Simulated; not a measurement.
# B2H4S2: vertical spin-state energies, by script

Which spin state of B2H4S2 lies lowest at this geometry? Wanted for B2H4S2: vertical spin-state energies. SMILES: BSBS.

Program: an electronic-structure code through its Python package. Level of theory: Hartree-Fock/6-31G*. These are calculated values, not measurements.

## 1. Starting point

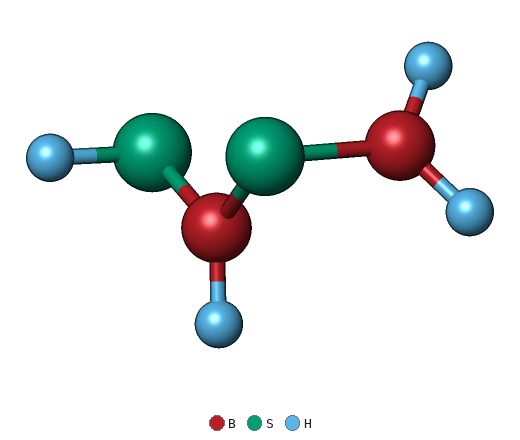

The starting structure, viewed from a chosen angle; boron red, sulfur teal, hydrogen blue.

The script holds or builds the structure itself.

## 2. Script

File spin.py:

```python
import dft as az

GEOMETRY = """
B    -0.34010    1.60990   -0.55320
S     0.94400    0.89650    0.52310
B     0.46830   -0.84770   -0.02380
S    -0.68880   -1.82900    0.96750
H    -0.13920    1.95050   -1.69720
H    -1.47570    1.83890   -0.13590
H     1.05350   -1.32960   -0.94730
H     0.27010   -2.34670    1.81090
"""


def main() -> None:
    system = az.Crystal.molecule()
    for line in GEOMETRY.strip().splitlines():
        symbol, *xyz = line.split()
        system = system.atom(symbol, [float(v) for v in xyz])

    model = (
        system.calculation()
        .basis(gaussian="6-31G*")
        .functional("hf")
    )
    found = {}
    for unpaired in [0, 2, 4]:
        summary = model.spin("collinear", total=unpaired).run(threads=1, backend="cpu").report
        s = unpaired / 2
        found[unpaired] = summary["free_energy_ev"]
        print(f"2S+1 = {unpaired + 1}: E = {found[unpaired]:.5f} eV, <S^2> = {abs(summary['mean_field']['state']['spin_squared']):.3f} (pure state {s * (s + 1):.2f})")
    lowest = min(found, key=found.get)
    for unpaired, e in found.items():
        print(f"multiplicity {unpaired + 1}: {(e - found[lowest]):.3f} eV above the lowest")


if __name__ == "__main__":
    main()
```

## 3. Running it

Started as:

```bash
> python spin.py
```

What it wrote:

```text
2S+1 = 1: E = -23040.22678 eV, <S^2> = 0.000 (pure state 0.00)
2S+1 = 3: E = -23038.25148 eV, <S^2> = 2.019 (pure state 2.00)
2S+1 = 5: E = -23033.72933 eV, <S^2> = 6.036 (pure state 6.00)
multiplicity 1: 0.000 eV above the lowest
multiplicity 3: 1.975 eV above the lowest
multiplicity 5: 6.497 eV above the lowest
```

Run time: 7.4 s. Hardware: 1 thread of Arm Neoverse V1, shared host; peak memory 0.24 GiB.

Lines on the test bed's own set-up are left out of the output.

## 4. The runs side by side

The 3 runs, in the order started:

| run | 2S+1 | energy from run 1 (eV) | <S²> | SCF cycles | CPU time (s) |
| --- | --- | --- | --- | --- | --- |
| 1 | 1 | 0.0000 | 0.00 | 12 | 0.98 |
| 2 | 3 | 1.9753 | 2.02 | 107 | 3.4 |
| 3 | 5 | 6.4975 | 6.04 | 67 | 2.6 |

## 5. Results

```
        quantity             value
   runs compared                 3
          lowest  run 1 (2S+1 = 1)
next above it by          1.975 eV
```

In words: In order: multiplicity 1 (+0.00 eV), multiplicity 3 (+1.98 eV) and multiplicity 5 (+6.50 eV), all at the one geometry. Notes:
- The geometry is a force-field or estimated start, not a minimum of this method, and the basis set is short of its limit. All parts are taken at fixed geometry, without zero-point energy.
